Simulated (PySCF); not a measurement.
# C₄H₆In₂: what the fields show

Input

```
{"job": {"kind": "uv", "xc": "PBE0", "basis": "def2-SVPD", "ip": true, "nstates": 10}, "charge": 0, "multiplicity": 1}
In     1.234104    -0.887249    -0.612387
H      1.598995    -0.433778    -2.224144
H      1.811319    -2.064702     0.491019
C      1.113056     1.086061     0.581736
C      1.861321     1.951940     1.027413
In    -1.213588     0.868747     0.628254
H     -1.794909     2.043224    -0.476412
H     -1.584769     0.424198     2.241589
C     -1.093287    -1.107102    -0.558814
C     -1.839937    -1.961795    -1.028682
H      2.516293     2.712645     1.419654
H     -2.493136    -2.714939    -1.438217
```

Launched as:

```sh
OMP_NUM_THREADS=1 python probes_run.py task.json out
```

Geometry: PBE0-D3(BJ)/def2-SVP; core potentials replace the inner electrons of In.

Method: PBE0/def2-SVPD, SCF density, gas phase, scalar-relativistic core potentials on the heavy atoms in PySCF 2.14.0.

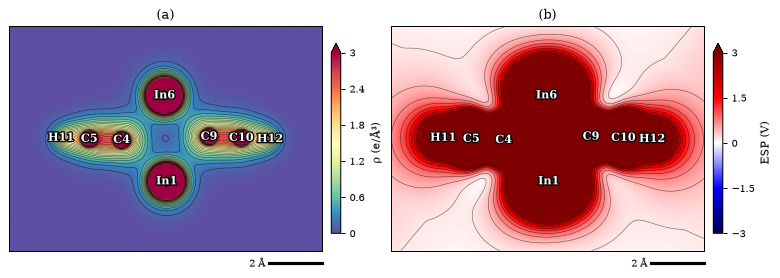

Figure 1. (a) electron density; (b) molecular electrostatic potential on the plane of atoms C4, In6 and C9.

> Describe what can be read from this map.

- The section cuts through In, C and H sites.
- C–C (1.23 Å): ρ at the midpoint is about 2.7 e/Å³.
- C–In (2.31 Å): ρ at the midpoint is about 0.42 e/Å³.
- C–H (1.08 Å): ρ is about 2 e/Å³ halfway.
- The potential has no marked negative region in this plane.

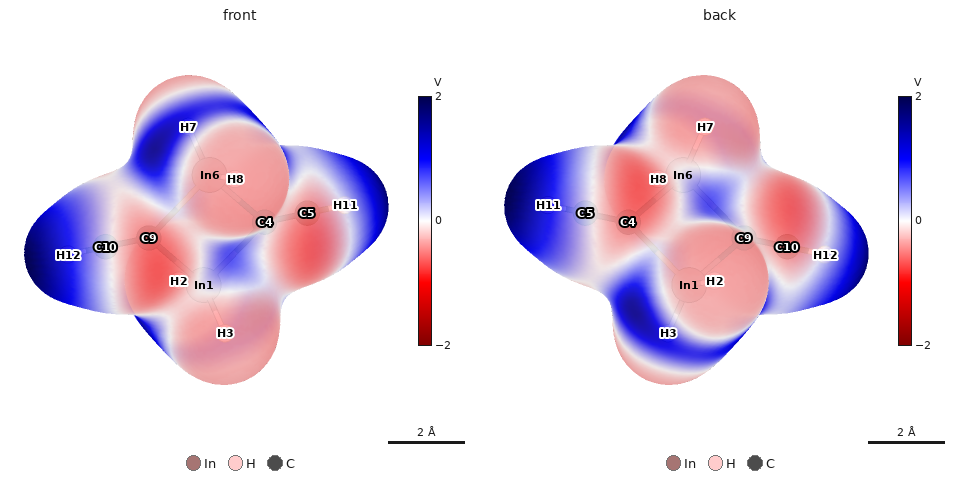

Figure 2. The molecular electrostatic potential painted on the density surface at 0.002 e/bohr³, seen from the front and from behind; the colour scale runs from red (negative) to blue (positive).

> Where is the surface potential most negative and most positive?

The most negative region (about −0.7 V) lies over the π face of C4, C5, C9 and C10, the most positive (about +1.9 V) over H11 and H12.

> How polar is the molecule by this calculation?

Its dipole moment is 0.05 D.

The TDDFT PBE0/def2-SVPD run behind this (12 atoms in its input) needed 2.2 min of wall time on one thread of Intel Xeon 6975P-C, with a peak memory of 0.99 GiB. The host was shared, so the time is rough.
